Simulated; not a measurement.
# CsTiCl3: one candidate structure

Aim: relax CsTiCl3 from this start, cubic perovskite type (Pm-3m, No. 221), and see where it ends.

Program: an electronic-structure code. Level of theory: DFT PBEsol, scalar-relativistic, plane waves, PAW. These are calculated values, not measurements.

### Step 1. The system as given

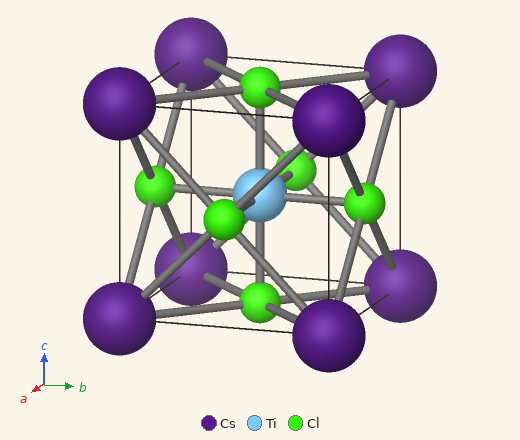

Start, viewed slightly off an axis; caesium purple, titanium blue, chlorine green. Atoms on the faces are drawn again on the opposite ones.

Coordinates:

```cif
data_structure
_symmetry_space_group_name_H-M 'Pm-3m'
_symmetry_Int_Tables_number 221
_cell_length_a 5.1544
_cell_length_b 5.1544
_cell_length_c 5.1544
_cell_angle_alpha 90.000
_cell_angle_beta 90.000
_cell_angle_gamma 90.000
_cell_volume 136.94
loop_
_atom_site_label
_atom_site_type_symbol
_atom_site_symmetry_multiplicity
_atom_site_Wyckoff_symbol
_atom_site_fract_x
_atom_site_fract_y
_atom_site_fract_z
_atom_site_occupancy
Cs1 Cs 1 a 0.00000 0.00000 0.00000 1
Ti1 Ti 1 b 0.50000 0.50000 0.50000 1
Cl1 Cl 3 c 0.00000 0.50000 0.50000 1
```

### Step 2. Probe: one point at the start

The input, input.yaml:

```yaml
crystal:
  lattice:
    - [5.154365815, 0.0, 0.0]
    - [0.0, 5.154365815, 0.0]
    - [0.0, 0.0, 5.154365815]
  atoms:
    - { symbol: Cs, position: [0.0, 0.0, 0.0] }
    - { symbol: Ti, position: [0.5, 0.5, 0.5], spin: 1.0 }
    - { symbol: Cl, position: [0.0, 0.5, 0.5] }
    - { symbol: Cl, position: [0.5, 0.0, 0.5] }
    - { symbol: Cl, position: [0.5, 0.5, 0.0] }
basis:
  ecutwfc: 420
kpoints:
  mp_grid: { grid: [4, 4, 4] }
hamiltonian:
  xc: pbesol
scf:
  occupations: { method: gaussian, width: 0.1 }
  lower_state_search: "off"
output:
  forces: true
  stress: true
  eigenvalues: true
  populations: true
magnetization:
  spin_polarized: true
```

Run with:

```bash
> dft run input.yaml --threads 1 --pin off --max-ram 2560MiB --backend cpu --events-out ev --progress --plain --runs-dir out
```

Standard output, cut to the lines that bear on the results:

```text
Warning: RAYON_NUM_THREADS=1 ignored (pool sized by the plan → 1); use --threads N
[...]
Pseudopotentials: kind: paw
Pseudopotential: Cs, paw, valence charge 9, recommended cutoff 420 eV (normal), Cs.paw
Pseudopotential: Ti, paw, valence charge 12, recommended cutoff 420 eV (normal), Ti.paw
Pseudopotential: Cl, paw, valence charge 7, recommended cutoff 420 eV (normal), Cl.paw
Functional definition: PBEsol
[...]
Crystal: 5 atoms, lattice volume = 136.939 Å³
Basis set: ecut = 420 eV, 2721 PW (Γ), exchange–correlation on 72×72×72 points (8 copies of the dense FFT grid, shifted against one another)
Bands: 27, of which v1, the nominal top of the filled ones, is band 21 counted from 1 (20 counted from 0)
Symmetry: 48 space group operations
Space group: Pm-3m (ITA 221), of the structure as read, at distance tolerance 5.2e-5 Å
Magnetic group: BNS 221.92 (UNI 1594), of the structure as read, at distance tolerance 5.2e-5 Å
k-points: 10 of 64
[...]
Starting moments: Σ|m| = 1 μB on 1 of 5 sites
[...]
SCF iter   1: F=—  HF=-11253.152133 eV  |F-HF|=—  |Δ(HF+E_count)|=         —  Δρ=5.32e-2 (↑5.32e-2 ↓3.17e-2)  dr2=1.61e1  dr2_m=2.55e-1  M=1.697 μB ∫|m|=1.747 μB  β_m=1.00  ethr=3.10e-3  ⟨swp⟩=7.8  Hψ=2749  notcnv=0
[...]
spin=Collinear: Kerker preconditioning applied to the charge; magnetization (m = ρ↑ − ρ↓) channel mixes plain (no charge-response kernel on spin).
[...]
SCF converged after 15 iterations
Magnetization: 2.0000 μB (22.0000 up, 20.0000 down)
Absolute magnetization: 2.0523 μB (∫|ρ↑−ρ↓|, with the PAW one-centre terms)
Spin contamination: 0.0075 ħ² per cell (⟨S²⟩ above its minimum at these occupations)
Per-site moments (μB) at R_I (Å): [(0.003221732447700732, 1.5034333959573332), (1.504457059908649, 1.0630879493437502), (0.004767310917651417, 1.0630879493437502), (0.004767310917651051, 1.0630879493437502), (0.004767310917651245, 1.0630879493437502)]
Free energy (F): -11250.241315 eV
[...]
E sigma→0 (E₀):  -11250.233471 eV
Entropy (-TS):   -0.015689 eV (-3.138 meV/atom)
Fermi energy:    6.858633 eV
[...]
--- Forces (eV/Å), atoms counted from 1 ---
  atom   1  Cs    -0.00000000     0.00000000     0.00000000
  atom   2  Ti     0.00000000    -0.00000000    -0.00000000
  atom   3  Cl     0.00000000     0.00000000     0.00000000
  atom   4  Cl    -0.00000000     0.00000000     0.00000000
  atom   5  Cl    -0.00000000     0.00000000     0.00000000
[...]
--- Stress (GPa, compression-positive) ---
       -3.007882      -0.000000       0.000000
        0.000000      -3.007882       0.000000
        0.000000       0.000000      -3.007882
  P = ⅓ Tr σ = -3.0079 GPa (-30.079 kbar)
--- Band table (eV; the first three rows and the last of 20) ---
[... band rows left out ...]
[...]
--- Löwdin populations: 5 sites ---
  site symbol       q [e]    m [muB]
     0     Cs      8.2457     0.0044
     1     Ti     11.1820     1.9598
     2     Cl      7.4636    -0.0065
     3     Cl      7.4636    -0.0065
     4     Cl      7.4636    -0.0065
  spilling = 0.004324 (of n_electrons = 42.000000)
```

It took 6.7 s on 1 thread of Arm Neoverse V2, shared host; peak memory 0.41 GiB.

By site:

```tsv
atom	moment in the atom's sphere (μB)	Löwdin electrons
Cs1	0.00	8.25
Ti2	1.50	11.18
Cl3	0.00	7.46
Cl4	0.00	7.46
Cl5	0.00	7.46
```

The Löwdin counts miss 0.18 of the 42 electrons, which the atomic orbitals do not span, so they are no charges.

From the probe: pressure -3.0 GPa, largest force 0.00 eV/Å, gap on this mesh none (metal). By this gap the next run takes a mesh of 8×8×8.

### Step 3. Relaxing cell and atoms

The input, input.yaml:

```yaml
crystal:
  lattice:
    - [5.154365815, 0.0, 0.0]
    - [0.0, 5.154365815, 0.0]
    - [0.0, 0.0, 5.154365815]
  atoms:
    - { symbol: Cs, position: [0.0, 0.0, 0.0] }
    - { symbol: Ti, position: [0.5, 0.5, 0.5], spin: 1.65 }
    - { symbol: Cl, position: [0.0, 0.5, 0.5] }
    - { symbol: Cl, position: [0.5, 0.0, 0.5] }
    - { symbol: Cl, position: [0.5, 0.5, 0.0] }
basis:
  ecutwfc: 420
kpoints:
  mp_grid: { grid: [8, 8, 8] }
hamiltonian:
  xc: pbesol
scf:
  occupations: { method: gaussian, width: 0.1 }
output:
  forces: true
  stress: true
  eigenvalues: true
  populations: true
magnetization:
  spin_polarized: true
relax:
  adjacent_minimum: "off"
  f_tol: 0.01
  max_steps: 80
  cell: { stress_tol: 0.05 }
```

Run with:

```bash
> dft run input.yaml --threads 1 --pin off --max-ram 2560MiB --backend cpu --events-out ev --progress --plain --runs-dir out
```

Standard output:

```text
Warning: RAYON_NUM_THREADS=1 ignored (pool sized by the plan → 1); use --threads N
Engine: dft, aarch64-unknown-linux-gnu
Pseudopotentials: kind: paw
Pseudopotential: Cs, paw, valence charge 9, recommended cutoff 420 eV (normal), Cs.paw
Pseudopotential: Ti, paw, valence charge 12, recommended cutoff 420 eV (normal), Ti.paw
Pseudopotential: Cl, paw, valence charge 7, recommended cutoff 420 eV (normal), Cl.paw
Functional definition: PBEsol
  exchange = pbesol_x
  correlation = pbesol_c
Crystal: 5 atoms, lattice volume = 136.939 Å³
Basis set: ecut = 420 eV, 2721 PW (Γ), exchange–correlation on 72×72×72 points (8 copies of the dense FFT grid, shifted against one another)
Bands: 27, of which v1, the nominal top of the filled ones, is band 21 counted from 1 (20 counted from 0)
Symmetry: 48 space group operations
Space group: Pm-3m (ITA 221), of the structure as read, at distance tolerance 5.2e-5 Å
Magnetic group: BNS 221.92 (UNI 1594), of the structure as read, at distance tolerance 5.2e-5 Å
k-points: 35 of 512
Non-local potential: Cs, projectors of the file, l = 0: 3, l = 1: 2, l = 2: 2, l = 3: 2
Non-local potential: Ti, projectors of the file, l = 0: 3, l = 1: 2, l = 2: 3, l = 3: 1
Non-local potential: Cl, projectors of the file, l = 0: 2, l = 1: 2, l = 2: 2
PAW form: soft (Blöchl's): semilocal exchange-correlation on the pseudo side does not see the compensation charge
PAW frozen core: Cs, regenerated for the run's functional, and the local potential with it (the file was generated under x = pbe(κ = 0.804, μ = 0.2195149727645171), c = pbe(β = 0.06672455060314922))
PAW frozen core: Ti, regenerated for the run's functional, and the local potential with it (the file was generated under x = pbe(κ = 0.804, μ = 0.2195149727645171), c = pbe(β = 0.06672455060314922))
PAW frozen core: Cl, regenerated for the run's functional, and the local potential with it (the file was generated under x = pbe(κ = 0.804, μ = 0.2195149727645171), c = pbe(β = 0.06672455060314922))
PAW one-centre angular grid: Cs, 194 points (default); XC on 64 Gauss nodes
PAW one-centre angular grid: Ti, 590 points (default); XC on 64 Gauss nodes
PAW one-centre angular grid: Cl, 110 points (default); XC on 64 Gauss nodes
Initial density: superposition of atomic densities (chi_scale 0.1, normalization cell, long waves kept (reshape's long-wave potential 0.00 eV rms))
Starting moments: Σ|m| = 1.65 μB on 1 of 5 sites
Initial wavefunctions: pseudopotential atomic-orbital guess
Functional: x = pbesol(κ = 0.804, μ = 0.12345679012345678), c = pbesol(β = 0.046)
SCF iter   1: F=—  HF=-11251.491642 eV  |F-HF|=—  |Δ(HF+E_count)|=         —  Δρ=3.99e-2 (↑3.99e-2 ↓2.26e-2)  dr2=7.53e0  dr2_m=2.22e-1  M=1.998 μB ∫|m|=2.032 μB  β_m=0.30  ethr=3.10e-3  ⟨swp⟩=7.1  Hψ=9228  notcnv=0
Mixer restart at iter 1: flushing history
preconditioner: auto → Kerker (q_TF=auto, 2.241 Å⁻¹)  [metal: Δε(μ)=0.005 eV  Ē_g=9.013 eV  σ=0.100 eV  W_gap=0.03  n_scr=26 (ndim 8)  ℏωp=18.0 eV  f_vac=0.000  D(μ)=6.32/eV (n_scr^D=56)]
spin=Collinear: Kerker preconditioning applied to the charge; magnetization (m = ρ↑ − ρ↓) channel mixes plain (no charge-response kernel on spin).
SCF iter   2: F=—  HF=-11250.968768 eV  |F-HF|=—  |Δ(HF+E_count)|=   5.23e-1  Δρ=2.30e-2 (↑2.30e-2 ↓1.39e-2)  dr2=2.97e0  dr2_m=8.22e-2  M=2.000 μB ∫|m|=2.039 μB  β_m=0.50  ethr=3.10e-3  ⟨swp⟩=3.0  Hψ=4433  notcnv=0  defer=65
SCF iter   3: F=—  HF=-11250.347530 eV  |F-HF|=—  |Δ(HF+E_count)|=   6.21e-1  Δρ=5.60e-3 (↑5.60e-3 ↓4.60e-3)  dr2=2.93e-1  dr2_m=5.05e-3  M=2.000 μB ∫|m|=2.043 μB  β_m=0.74  ethr=3.10e-3  ⟨swp⟩=3.3  Hψ=4228  notcnv=0  defer=66
SCF iter   4: F=—  HF=-11250.243583 eV  |F-HF|=—  |Δ(HF+E_count)|=         —  Δρ=2.27e-3 (↑2.27e-3 ↓2.02e-3)  dr2=5.74e-2  dr2_m=2.17e-4  M=2.000 μB ∫|m|=2.049 μB  β_m=0.74  ethr=6.97e-4  ⟨swp⟩=2.6  Hψ=4020  notcnv=0  defer=75
Mixer restart at iter 4: flushing history
SCF iter   5: F=—  HF=-11250.237135 eV  |F-HF|=—  |Δ(HF+E_count)|=   6.45e-3  Δρ=1.18e-3 (↑1.18e-3 ↓1.11e-3)  dr2=2.22e-2  dr2_m=1.37e-4  M=2.000 μB ∫|m|=2.052 μB  β_m=0.87  ethr=1.37e-4  ⟨swp⟩=2.3  Hψ=2795  notcnv=0  defer=75
SCF iter   6: F=—  HF=-11250.232630 eV  |F-HF|=—  |Δ(HF+E_count)|=   4.50e-3  Δρ=7.46e-4 (↑7.46e-4 ↓5.53e-4)  dr2=6.14e-3  dr2_m=5.37e-5  M=2.000 μB ∫|m|=2.053 μB  β_m=0.90  ethr=5.29e-5  ⟨swp⟩=2.0  Hψ=3142  notcnv=0  defer=75
SCF iter   7: F=—  HF=-11250.230706 eV  |F-HF|=—  |Δ(HF+E_count)|=   1.92e-3  Δρ=1.69e-4 (↑1.65e-4 ↓1.69e-4)  dr2=2.80e-4  dr2_m=4.74e-7  M=2.000 μB ∫|m|=2.054 μB  β_m=0.95  ethr=1.46e-5  ⟨swp⟩=2.2  Hψ=3325  notcnv=0  defer=73
SCF iter   8: F=—  HF=-11250.230652 eV  |F-HF|=—  |Δ(HF+E_count)|=   5.36e-5  Δρ=1.09e-4 (↑1.09e-4 ↓5.78e-5)  dr2=6.74e-5  dr2_m=1.80e-6  M=2.000 μB ∫|m|=2.054 μB  β_m=0.97  ethr=6.68e-7  ⟨swp⟩=2.0  Hψ=3264  notcnv=0  defer=73
SCF iter   9: F=—  HF=-11250.230712 eV  |F-HF|=—  |Δ(HF+E_count)|=   5.97e-5  Δρ=2.87e-5 (↑2.87e-5 ↓2.55e-5)  dr2=9.75e-6  dr2_m=1.36e-7  M=2.000 μB ∫|m|=2.054 μB  β_m=0.99  ethr=1.61e-7  ⟨swp⟩=2.2  Hψ=3188  notcnv=0  defer=73
SCF iter  10: F=—  HF=-11250.230718 eV  |F-HF|=—  |Δ(HF+E_count)|=   5.59e-6  Δρ=1.47e-5 (↑1.47e-5 ↓8.51e-6)  dr2=8.81e-7  dr2_m=2.23e-8  M=2.000 μB ∫|m|=2.054 μB  β_m=0.99  ethr=2.32e-8  ⟨swp⟩=2.1  Hψ=2867  notcnv=0  defer=73
SCF iter  11: F=—  HF=-11250.230718 eV  |F-HF|=—  |Δ(HF+E_count)|=   7.85e-7  Δρ=2.94e-6 (↑2.94e-6 ↓2.63e-6)  dr2=5.57e-8  dr2_m=4.08e-10  M=2.000 μB ∫|m|=2.054 μB  β_m=1.00  ethr=2.10e-9  ⟨swp⟩=2.0  Hψ=3282  notcnv=0  defer=73
SCF iter  12: F=-11250.230719 eV  HF=-11250.230719 eV  |F-HF|=1.01e-9  |Δ(HF+E_count)|=   1.64e-7  Δρ=4.88e-7 (↑4.88e-7 ↓4.48e-7)  dr2=1.28e-9  dr2_m=2.02e-11  M=2.000 μB ∫|m|=2.054 μB  ethr=1.33e-10  ⟨swp⟩=7.0  Hψ=8769  notcnv=0
SCF 1 converged in 12 iterations: F = -11250.230719 eV  dr2 = 1.28e-9
relax step   1: F+E_penalty+E_count = -11250.23071854 eV  Δ(F+E_penalty+E_count) = +0.000e0 eV  max|allowed force component| = 3.831e-29 eV/Å  Δτ_max = 0.0000 Å  P = -2.941 GPa  Ω = 136.939 Å³  (12 SCF iters, dr2 threshold 1.00e-7 eV, accepted)
[... 20 lines left out ...]
relax step   2: F+E_penalty+E_count = -11250.33973221 eV  Δ(F+E_penalty+E_count) = -1.090e-1 eV  max|allowed force component| = 3.445e-29 eV/Å  Δτ_max = 0.0000 Å  P = -0.937 GPa  Ω = 128.251 Å³  energy of the carried Pulay correction = +1.835e-4 eV  (9 SCF iters, dr2 threshold 5.00e-7 eV, accepted)
[... 14 lines left out ...]
relax step   3: F+E_penalty+E_count = -11250.34873193 eV  Δ(F+E_penalty+E_count) = -9.000e-3 eV  max|allowed force component| = 9.070e-30 eV/Å  Δτ_max = 0.0000 Å  P = +0.195 GPa  Ω = 124.560 Å³  energy of the carried Pulay correction = +2.652e-4 eV  (8 SCF iters, dr2 threshold 5.00e-7 eV, accepted)
[... 11 lines left out ...]
relax step   4: F+E_penalty+E_count = -11250.34907713 eV  Δ(F+E_penalty+E_count) = -3.452e-4 eV  max|allowed force component| = 9.572e-30 eV/Å  Δτ_max = 0.0000 Å  P = +0.002 GPa  Ω = 125.147 Å³  energy of the carried Pulay correction = +2.520e-4 eV  (6 SCF iters, dr2 threshold 9.49e-8 eV, accepted)
[... 12 lines left out ...]
relax step   5: F+E_penalty+E_count = -11250.34877979 eV  Δ(F+E_penalty+E_count) = +2.973e-4 eV  max|allowed force component| = 4.759e-30 eV/Å  Δτ_max = 0.0000 Å  P = +0.004 GPa  Ω = 125.147 Å³  stress off target by 4.09e-3 GPa  SCF on the basis re-selected at this cell (its energy is not comparable with the rows above)  (7 SCF iters)
basis re-selected at this cell: Δ(F+E_penalty+E_count) = +2.973e-4 eV, ΔP = +0.002 GPa vs the last step (what re-selecting the basis moved, of the pressure what is left beyond the Pulay correction that the steps carried, after the strain that the cell walked since its last selection, with what the two solves' SCF thresholds leave and, on support functions, any second-order correction that the steps lacked; it is no measure of the basis error at this ecutwfc). This SCF's stress stands 4.09e-3 GPa from its target on what of the cell is left free (relax.cell.stress_tol is 5.00e-2 GPa) and its largest allowed force component is 4.76e-30 eV/Å (relax.f_tol is 1.00e-2 eV/Å): within both
SCF converged after 7 iterations
Magnetization: 2.0000 μB (22.0000 up, 20.0000 down)
Absolute magnetization: 2.0396 μB (∫|ρ↑−ρ↓|, with the PAW one-centre terms)
Spin contamination: 0.0067 ħ² per cell (⟨S²⟩ above its minimum at these occupations)
Per-site moments (μB) at R_I (Å): [(0.004044656670960742, 1.4589790473402247), (1.4398723628229761, 1.0316539779833618), (0.012625222959541094, 1.0316539779833618), (0.012625222959541072, 1.0316539779833618), (0.012625222959541247, 1.0316539779833618)]
Free energy (F): -11250.348780 eV
Harris-Foulkes:  -11250.348780 eV  (|F-HF|=7.28e-12)
Internal energy: -11250.328213 eV  (E = F + TS)
E sigma→0 (E₀):  -11250.338496 eV
Entropy (-TS):   -0.020567 eV (-4.113 meV/atom)
Fermi energy:    7.989418 eV
--- Per-component energies (eV) ---
  E_band       = -280.183568
  E_kinetic    = 900.429912
  E_local      = -2206.775637  (includes V_loc(G=0)·N_el)
  E_nonlocal   = 131.817108
  E_hartree    = 847.339945
  E_xc         = -588.234838
  E_vxc        = -613.129565  (∫ρ·V_xc dr)
  E_paw        = -7933.787944  (= ΣΔE_a)
  E_vpaw       = -187.205726  (= ΣTr[D̂ρ^β])
  E_aug_tail   = 0.000384  (compensation charges beyond the density's cutoff)
  E_ewald      = -2401.635984
  E_core_change = 0.518841  (= ΣΔE_core)
  E_smearing   = -0.020567  (= −TS)
  E_closure    = -0.000000  (closes the sum)
  Σ components = -11250.348780   (vs F -11250.348780, Δ=0.00e0)
--- Forces (eV/Å), atoms counted from 1 ---
  atom   1  Cs    -0.00000000    -0.00000000    -0.00000000
  atom   2  Ti     0.00000000    -0.00000000     0.00000000
  atom   3  Cl    -0.00000000    -0.00000000     0.00000000
  atom   4  Cl    -0.00000000    -0.00000000     0.00000000
  atom   5  Cl    -0.00000000     0.00000000    -0.00000000
  max |Σ_I F_I| component: 7.76e-30 eV/Å
--- Stress (GPa, compression-positive) ---
        0.004086      -0.000000      -0.000000
       -0.000000       0.004086      -0.000000
       -0.000000      -0.000000       0.004086
  P = ⅓ Tr σ = 0.0041 GPa (0.041 kbar)
--- Band table (eV; the first three rows and the last of 70) ---
  k-point 0 ↑: bands = ["-49.9381", "-26.3719", "-26.3719", "-26.3719", "-14.3961", "-9.4387", "-8.7655", "-8.7655", "-1.4017", "-1.4017", "-1.4017", "1.7673", "1.7673", "1.7673", "3.2949", "3.2949", "3.2949", "3.8564", "3.8564", "3.8564", "6.9260", "6.9260", "6.9260", "8.2998", "8.2998", "9.9876", "10.3350"]
[... 3 lines left out ...]
--- Relaxed structure (4 steps of the walk, 4 accepted, 1 SCFs on fresh bases) ---
  F+E_penalty+E_count = -11250.34877979 eV   max|allowed force component| = 4.759e-30 eV/Å   (the final SCF, on the basis selected at the relaxed cell)
  cell:  # Å, volume = 125.1470 Å³
    - [5.001958681131451, 2.246918268451775e-34, 2.2469182684517757e-34]
    - [-6.7407548053553255e-34, 5.001958681131451, 0.0]
    - [2.2469182684517757e-34, 0.0, 5.001958681131451]
  atoms:
    - { symbol: Cs, position: [1.5880134545380226e-35, -4.5149402137405885e-36, -8.095754866052958e-36] }
    - { symbol: Ti, position: [0.5, 0.5, 0.5] }
    - { symbol: Cl, position: [1.5880134545040395e-35, 0.5, 0.5] }
    - { symbol: Cl, position: [0.5, 1.1053819144026631e-35, 0.5] }
    - { symbol: Cl, position: [0.5, 0.5, 4.359252620204148e-36] }
--- Löwdin populations: 5 sites ---
  site symbol       q [e]    m [muB]
     0     Cs      8.2465     0.0052
     1     Ti     11.2553     1.9265
     2     Cl      7.4317    -0.0003
     3     Cl      7.4317    -0.0003
     4     Cl      7.4317    -0.0003
  spilling = 0.004832 (of n_electrons = 42.000000)
```

Run time: 76 s. Hardware: 1 thread of Arm Neoverse V2, shared host; peak memory 0.56 GiB.

Step by step:

```csv
step,energy from step 1 (eV/cell),largest force component (eV/Å),pressure (GPa),volume (Å³)
1,0.0000,0.0000,-2.94,136.94
2,-0.1090,0.0000,-0.94,128.25
3,-0.1180,0.0000,0.19,124.56
4,-0.1184,0.0000,0.00,125.15
5,-0.1181,0.0000,0.00,125.15
```

Step 1 is the start. Step 5 repeats the geometry before it on a plane-wave basis chosen anew for that cell, so its energy need not be comparable with the rows above.

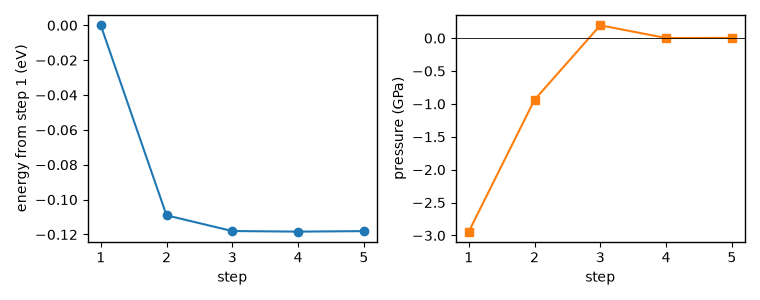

Energy and pressure along the relaxation.

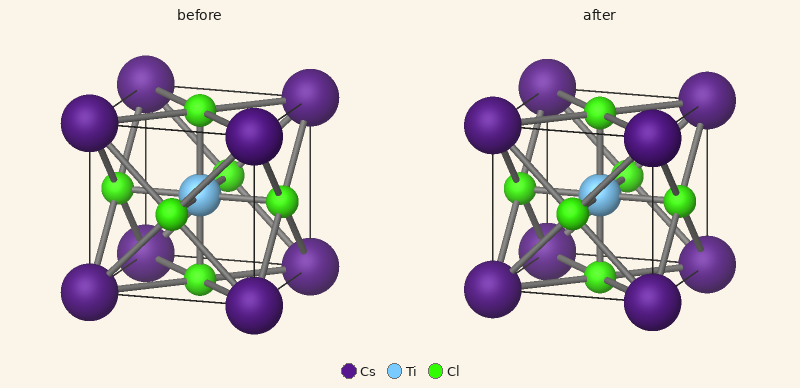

The structure before (left) and after (right) the relaxation, drawn at the same scale.

|  | before | after | change |
| --- | --- | --- | --- |
| a (Å) | 5.154 | 5.002 | -3.0 % |
| b (Å) | 5.154 | 5.002 | -3.0 % |
| c (Å) | 5.154 | 5.002 | -3.0 % |
| volume (Å³/atom) | 27.39 | 25.03 | -8.6 % |
| shortest distance (Å) | 2.577 | 2.501 | -3.0 % |
| space group (0.01 Å) | Pm-3m | Pm-3m | same |

The run keeps the 48 symmetry operations of the start, so it could not have lowered the symmetry.

By site:

```tsv
atom	moment in the atom's sphere (μB)	Löwdin electrons
Cs1	0.00	8.25
Ti2	1.44	11.26
Cl3	0.01	7.43
Cl4	0.01	7.43
Cl5	0.01	7.43
```

The Löwdin counts miss 0.20 of the 42 electrons, which the atomic orbitals do not span, so they are no charges.

[end of part 1 of 2]
